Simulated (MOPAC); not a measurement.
# C7H12FN (SMILES CC1=CCNCC(F)C1): PM6-ORG (COSMO thf)

Aim: the energy difference between two shapes of C7H12FN at PM6-ORG (COSMO thf), from 2 runs. 

Program for the calculation: MOPAC 23.2.5.

2 further runs of the same task are left out: 1 that didn't finish, 1 set aside as unsound or not needed.

## 1. The molecule

C7H12FN: 21 atoms, total charge 0, spin state singlet. As SMILES, `CC1=CCNCC(F)C1`. The shape comes from a force field and isn't a relaxed structure. This is one conformer, not always the lowest.

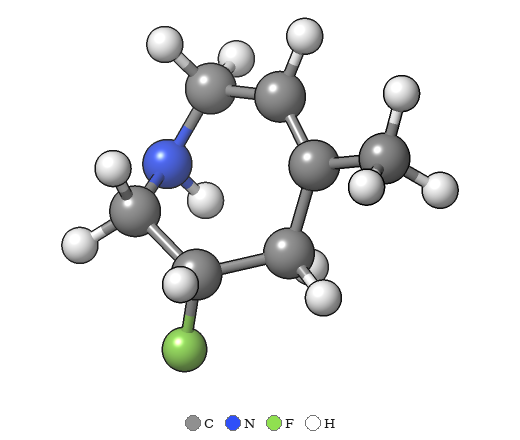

Viewed from a chosen angle; carbon grey, nitrogen blue, fluorine green, hydrogen white.

## 2. Energy and one-electron properties at PM6-ORG (COSMO thf)

Contents of mol.sdf:

```

     RDKit          3D

 21 21  0  0  0  0  0  0  0  0999 V2000
    2.5949    0.0610    0.1328 C   0  0  0  0  0  0  0  0  0  0  0  0
    1.1117    0.1822   -0.0988 C   0  0  0  0  0  0  0  0  0  0  0  0
    0.4880    1.3695    0.0362 C   0  0  0  0  0  0  0  0  0  0  0  0
   -0.9607    1.7291   -0.1501 C   0  0  0  0  0  0  0  0  0  0  0  0
   -1.9021    0.6536   -0.4251 N   0  0  0  0  0  0  0  0  0  0  0  0
   -1.8305   -0.4160    0.5747 C   0  0  0  0  0  0  0  0  0  0  0  0
   -0.8018   -1.5159    0.2734 C   0  0  1  0  0  0  0  0  0  0  0  0
   -1.4294   -2.4983   -0.4467 F   0  0  0  0  0  0  0  0  0  0  0  0
    0.4248   -1.0882   -0.5321 C   0  0  0  0  0  0  0  0  0  0  0  0
    3.0508    1.0139    0.4214 H   0  0  0  0  0  0  0  0  0  0  0  0
    3.0939   -0.2836   -0.7788 H   0  0  0  0  0  0  0  0  0  0  0  0
    2.7943   -0.6582    0.9340 H   0  0  0  0  0  0  0  0  0  0  0  0
    1.0928    2.2299    0.3257 H   0  0  0  0  0  0  0  0  0  0  0  0
   -1.2956    2.2626    0.7485 H   0  0  0  0  0  0  0  0  0  0  0  0
   -1.0267    2.4558   -0.9684 H   0  0  0  0  0  0  0  0  0  0  0  0
   -1.7450    0.2781   -1.3590 H   0  0  0  0  0  0  0  0  0  0  0  0
   -1.6460    0.0071    1.5705 H   0  0  0  0  0  0  0  0  0  0  0  0
   -2.8208   -0.8834    0.6266 H   0  0  0  0  0  0  0  0  0  0  0  0
   -0.4875   -1.9756    1.2173 H   0  0  0  0  0  0  0  0  0  0  0  0
    0.1590   -0.9989   -1.5941 H   0  0  0  0  0  0  0  0  0  0  0  0
    1.1360   -1.9247   -0.5079 H   0  0  0  0  0  0  0  0  0  0  0  0
  2  1  1  0
  3  2  2  0
  4  3  1  0
  5  4  1  0
  6  5  1  0
  7  6  1  0
  8  7  1  0
  9  7  1  0
  9  2  1  0
 10  1  1  0
 11  1  1  0
 12  1  1  0
 13  3  1  0
 14  4  1  0
 15  4  1  0
 16  5  1  0
 17  6  1  0
 18  6  1  0
  7 19  1  1
 20  9  1  0
 21  9  1  0
M  END
$$$$
```

Contents of c7h12fn.mop:

```
PM6-ORG CHARGE=0 BONDS PRTINT 1SCF EPS=7.43 AUX(PRECISION=9) THREADS=1


C   2.59490 1  0.06100 1  0.13280 1
C   1.11170 1  0.18220 1 -0.09880 1
C   0.48800 1  1.36950 1  0.03620 1
C  -0.96070 1  1.72910 1 -0.15010 1
N  -1.90210 1  0.65360 1 -0.42510 1
C  -1.83050 1 -0.41600 1  0.57470 1
C  -0.80180 1 -1.51590 1  0.27340 1
F  -1.42940 1 -2.49830 1 -0.44670 1
C   0.42480 1 -1.08820 1 -0.53210 1
H   3.05080 1  1.01390 1  0.42140 1
H   3.09390 1 -0.28360 1 -0.77880 1
H   2.79430 1 -0.65820 1  0.93400 1
H   1.09280 1  2.22990 1  0.32570 1
H  -1.29560 1  2.26260 1  0.74850 1
H  -1.02670 1  2.45580 1 -0.96840 1
H  -1.74500 1  0.27810 1 -1.35900 1
H  -1.64600 1  0.00710 1  1.57050 1
H  -2.82080 1 -0.88340 1  0.62660 1
H  -0.48750 1 -1.97560 1  1.21730 1
H   0.15900 1 -0.99890 1 -1.59410 1
H   1.13600 1 -1.92470 1 -0.50790 1
```

Command:

```console
$ obabel mol.sdf -omop -xk "PM6-ORG CHARGE=0 BONDS PRTINT 1SCF EPS=7.43 AUX(PRECISION=9) THREADS=1" -O c7h12fn.mop
$ mopac c7h12fn.mop
```

c7h12fn.out:

```text
MOPAC v23.2.5
PM6-ORG CALCULATION RESULTS
[...]
           Empirical Formula: C7 H12 N F  =    21 atoms
      MOLECULAR POINT GROUP   :   C1
[...]
     SCF FIELD WAS ACHIEVED
[...]
          FINAL HEAT OF FORMATION =        -49.41724 KCAL/MOL =    -206.76175 KJ/MOL
          VAN DER WAALS AREA      =        165.42 SQUARE ANGSTROMS
          DIELECTRIC ENERGY       =         -0.17423 EV
          COSMO AREA              =        165.42 SQUARE ANGSTROMS
          COSMO VOLUME            =        167.89 CUBIC ANGSTROMS
          IONIZATION POTENTIAL    =          9.276259 EV
          HOMO LUMO ENERGIES (EV) =         -9.276  1.288
          NO. OF FILLED LEVELS    =         26
          MOLECULAR WEIGHT        =        129.1769         POINT GROUP:  C1
[...]
                             CARTESIAN COORDINATES
   1    C        2.594900000     0.061000000     0.132800000
   2    C        1.111700000     0.182200000    -0.098800000
   3    C        0.488000000     1.369500000     0.036200000
   4    C       -0.960700000     1.729100000    -0.150100000
   5    N       -1.902100000     0.653600000    -0.425100000
   6    C       -1.830500000    -0.416000000     0.574700000
   7    C       -0.801800000    -1.515900000     0.273400000
   8    F       -1.429400000    -2.498300000    -0.446700000
   9    C        0.424800000    -1.088200000    -0.532100000
  10    H        3.050800000     1.013900000     0.421400000
  11    H        3.093900000    -0.283600000    -0.778800000
  12    H        2.794300000    -0.658200000     0.934000000
  13    H        1.092800000     2.229900000     0.325700000
[...]
              NET ATOMIC CHARGES AND DIPOLE CONTRIBUTIONS
  ATOM NO.   TYPE          CHARGE      No. of ELECS.   s-Pop       p-Pop
    1          C          -0.165169        4.1652     0.98010     3.18507
    2          C           0.021937        3.9781     1.04086     2.93721
    3          C          -0.164300        4.1643     1.05304     3.11126
    4          C           0.043717        3.9563     1.00241     2.95387
    5          N          -0.430206        5.4302     1.71010     3.72010
    6          C          -0.022367        4.0224     1.02199     3.00038
    7          C           0.200805        3.7992     1.05299     2.74620
    8          F          -0.305691        7.3057     1.97928     5.32641
    9          C          -0.166323        4.1663     1.00566     3.16066
   10          H           0.063140        0.9369     0.93686
   11          H           0.067804        0.9322     0.93220
   12          H           0.067339        0.9327     0.93266
[...]
 DIPOLE           X         Y         Z       TOTAL
 POINT-CHG.     2.085     1.562     1.286     2.906
 HYBRID         0.689    -0.726    -0.461     1.102
 SUM            2.774     0.837     0.825     3.013
[...]
 * JOB ENDED NORMALLY *
[...]
```

Wall time 0.06 s (1 thread of Arm Neoverse N1, shared host).

Atomic charges (e):

```
atom  program's own
  C1         -0.165
  C2         +0.022
  C3         -0.164
  C4         +0.044
  N5         -0.430
  C6         -0.022
  C7         +0.201
  F8         -0.306
  C9         -0.166
 H10         +0.063
 H11         +0.068
 H12         +0.067
 H13         +0.075
 H14         +0.067
 H15         +0.066
 H16         +0.198
 H17         +0.082
 H18         +0.078
 H19         +0.059
 H20         +0.082
 H21         +0.082
```

## 3. The distorted shape, same level

Contents of mol.sdf:

```

     RDKit          3D

 21 21  0  0  0  0  0  0  0  0999 V2000
    2.6537    0.0322    0.1420 C   0  0  0  0  0  0  0  0  0  0  0  0
    1.1205    0.1892   -0.0461 C   0  0  0  0  0  0  0  0  0  0  0  0
    0.4612    1.3410    0.0350 C   0  0  0  0  0  0  0  0  0  0  0  0
   -0.9647    1.6323   -0.0975 C   0  0  0  0  0  0  0  0  0  0  0  0
   -1.8441    0.6289   -0.3190 N   0  0  0  0  0  0  0  0  0  0  0  0
   -1.8522   -0.4870    0.5866 C   0  0  0  0  0  0  0  0  0  0  0  0
   -0.8158   -1.4869    0.2332 C   0  0  1  0  0  0  0  0  0  0  0  0
   -1.3869   -2.4349   -0.5257 F   0  0  0  0  0  0  0  0  0  0  0  0
    0.4340   -1.0190   -0.5295 C   0  0  0  0  0  0  0  0  0  0  0  0
    3.0063    0.9899    0.4802 H   0  0  0  0  0  0  0  0  0  0  0  0
    3.1342   -0.1511   -0.7715 H   0  0  0  0  0  0  0  0  0  0  0  0
    2.7215   -0.7496    0.8793 H   0  0  0  0  0  0  0  0  0  0  0  0
    1.0359    2.2281    0.3614 H   0  0  0  0  0  0  0  0  0  0  0  0
   -1.2215    2.3015    0.7653 H   0  0  0  0  0  0  0  0  0  0  0  0
   -1.0428    2.4446   -0.9006 H   0  0  0  0  0  0  0  0  0  0  0  0
   -1.7680    0.3284   -1.3796 H   0  0  0  0  0  0  0  0  0  0  0  0
   -1.6853    0.0223    1.6027 H   0  0  0  0  0  0  0  0  0  0  0  0
   -2.7588   -0.8411    0.7227 H   0  0  0  0  0  0  0  0  0  0  0  0
   -0.4383   -1.9926    1.2837 H   0  0  0  0  0  0  0  0  0  0  0  0
    0.1025   -1.0806   -1.4523 H   0  0  0  0  0  0  0  0  0  0  0  0
    1.1530   -1.8906   -0.4058 H   0  0  0  0  0  0  0  0  0  0  0  0
  2  1  1  0
  3  2  2  0
  4  3  1  0
  5  4  1  0
  6  5  1  0
  7  6  1  0
  8  7  1  0
  9  7  1  0
  9  2  1  0
 10  1  1  0
 11  1  1  0
 12  1  1  0
 13  3  1  0
 14  4  1  0
 15  4  1  0
 16  5  1  0
 17  6  1  0
 18  6  1  0
  7 19  1  1
 20  9  1  0
 21  9  1  0
M  END
$$$$
```

Contents of input.mop:

```
EPS=7.43 PRTINT 1SCF BONDS PM6-ORG AUX(PRECISION=6) THREADS=1


C   2.65370 1  0.03220 1  0.14200 1
C   1.12050 1  0.18920 1 -0.04610 1
C   0.46120 1  1.34100 1  0.03500 1
C  -0.96470 1  1.63230 1 -0.09750 1
N  -1.84410 1  0.62890 1 -0.31900 1
C  -1.85220 1 -0.48700 1  0.58660 1
C  -0.81580 1 -1.48690 1  0.23320 1
F  -1.38690 1 -2.43490 1 -0.52570 1
C   0.43400 1 -1.01900 1 -0.52950 1
H   3.00630 1  0.98990 1  0.48020 1
H   3.13420 1 -0.15110 1 -0.77150 1
H   2.72150 1 -0.74960 1  0.87930 1
H   1.03590 1  2.22810 1  0.36140 1
H  -1.22150 1  2.30150 1  0.76530 1
H  -1.04280 1  2.44460 1 -0.90060 1
H  -1.76800 1  0.32840 1 -1.37960 1
H  -1.68530 1  0.02230 1  1.60270 1
H  -2.75880 1 -0.84110 1  0.72270 1
H  -0.43830 1 -1.99260 1  1.28370 1
H   0.10250 1 -1.08060 1 -1.45230 1
H   1.15300 1 -1.89060 1 -0.40580 1
```

Command:

```console
$ obabel mol.sdf -omop -xk "EPS=7.43 PRTINT 1SCF BONDS PM6-ORG AUX(PRECISION=6) THREADS=1" -O input.mop
$ mopac input.mop
```

input.out, shortened:

```text
MOPAC v23.2.5
PM6-ORG CALCULATION RESULTS
[...]
           Empirical Formula: C7 H12 N F  =    21 atoms
      MOLECULAR POINT GROUP   :   C1
[...]
     SCF FIELD WAS ACHIEVED
[...]
          FINAL HEAT OF FORMATION =         -4.96327 KCAL/MOL =     -20.76631 KJ/MOL
          VAN DER WAALS AREA      =        164.32 SQUARE ANGSTROMS
          DIELECTRIC ENERGY       =         -0.16657 EV
          COSMO AREA              =        164.32 SQUARE ANGSTROMS
          COSMO VOLUME            =        166.32 CUBIC ANGSTROMS
          IONIZATION POTENTIAL    =          8.884462 EV
          HOMO LUMO ENERGIES (EV) =         -8.884  1.350
          NO. OF FILLED LEVELS    =         26
          MOLECULAR WEIGHT        =        129.1769         POINT GROUP:  C1
[...]
                             CARTESIAN COORDINATES
   1    C        2.653700000     0.032200000     0.142000000
   2    C        1.120500000     0.189200000    -0.046100000
   3    C        0.461200000     1.341000000     0.035000000
   4    C       -0.964700000     1.632300000    -0.097500000
[...]
              NET ATOMIC CHARGES AND DIPOLE CONTRIBUTIONS
  ATOM NO.   TYPE          CHARGE      No. of ELECS.   s-Pop       p-Pop
    1          C          -0.139445        4.1394     0.97587     3.16357
    2          C           0.001921        3.9981     1.04031     2.95777
    3          C          -0.163300        4.1633     1.05044     3.11286
    4          C           0.035711        3.9643     0.97904     2.98525
    5          N          -0.462910        5.4629     1.67401     3.78890
    6          C          -0.000690        4.0007     0.99553     3.00516
    7          C           0.172614        3.8274     1.05869     2.76870
    8          F          -0.293989        7.2940     1.97676     5.31723
    9          C          -0.151435        4.1514     0.99004     3.16140
   10          H           0.057853        0.9421     0.94215
   11          H           0.061815        0.9382     0.93818
   12          H           0.066823        0.9332     0.93318
[...]
 DIPOLE           X         Y         Z       TOTAL
 POINT-CHG.     1.907     1.540     1.473     2.860
 HYBRID         0.379    -0.580    -0.489     0.848
 SUM            2.287     0.960     0.984     2.668
[...]
 * JOB ENDED NORMALLY *
[...]
```

Run time: 0.06 s. Hardware: 1 thread of Arm Neoverse N1, shared host.

Atomic charges (e):

```
atom  program's own
  C1         -0.139
  C2         +0.002
  C3         -0.163
  C4         +0.036
  N5         -0.463
  C6         -0.001
  C7         +0.173
  F8         -0.294
  C9         -0.151
 H10         +0.058
 H11         +0.062
 H12         +0.067
 H13         +0.073
 H14         +0.071
 H15         +0.080
 H16         +0.214
 H17         +0.091
 H18         +0.063
 H19         +0.074
 H20         +0.063
 H21         +0.084
```

## 4. Results

At PM6-ORG (COSMO thf):

| quantity | value |
| --- | --- |
| first shape: dipole moment | 3.01 D |
| first shape: HOMO energy | -9.28 eV |
| first shape: LUMO energy | 1.29 eV |
| first shape: HOMO–LUMO gap | 10.56 eV |
| first shape: heat of formation | -49.4 kcal/mol |
| distorted shape: dipole moment | 2.67 D |
| distorted shape: HOMO energy | -8.88 eV |
| distorted shape: LUMO energy | 1.35 eV |
| distorted shape: HOMO–LUMO gap | 10.23 eV |
| distorted shape: heat of formation | -5.0 kcal/mol |
| energy change with the atoms displaced | 1.928 eV |

With the atoms displaced the energy rises by 1.93 eV (186 kJ/mol). The first shape isn't relaxed at this level, so the change isn't measured from a minimum.
